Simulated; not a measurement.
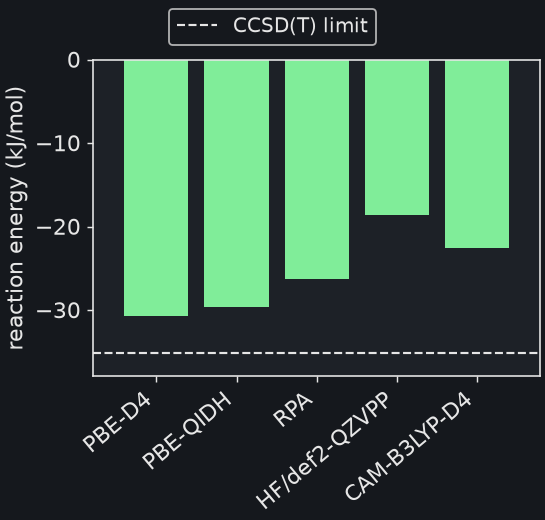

Electronic reaction energy of MgNH₃ ([NH2][MgH]) + C₃H₈FN (CCNCF) → C₂H₇MgN (C[CH2][Mg][NH2]) + CH₄FN (NCF) (SMILES in brackets) at several levels (functionals in def2-TZVPP unless a basis is named), isolated molecules at PBE0-D4 triple-zeta geometries, minima by their frequencies, no zero-point or thermal terms. The line is frozen-core CCSD(T) at the basis limit (MP2 extrapolated from triple and quadruple zeta, plus CCSD(T) less MP2 in a smaller set). PBE-QIDH and RPA hold a correlation term that converges slowly with the basis, so part of the distance to the limit is basis error. No dispersion term is added to PBE-QIDH. The limit lies 5.8 kJ/mol from CCSD(T)/def2-TZVPP, so the line itself is uncertain by a part of that.

Q: What range do the values span, the line included?

A: From −35.1 kJ/mol (CCSD(T) limit) to −18.6 kJ/mol (HF/def2-QZVPP).

Q: Give the values.

A:
```csv
level,kJ/mol,less CCSD(T) limit
PBE-D4,−30.7,4.4
PBE-QIDH,−29.6,5.6
RPA,−26.3,8.9
HF/def2-QZVPP,−18.6,16.6
CAM-B3LYP-D4,−22.6,12.5
CCSD(T) limit,−35.1,0.0
```

Known limits of this run: outer-core shells are correlated without core-valence functions, which makes the correlated values less sure; one conformer of each flexible molecule.
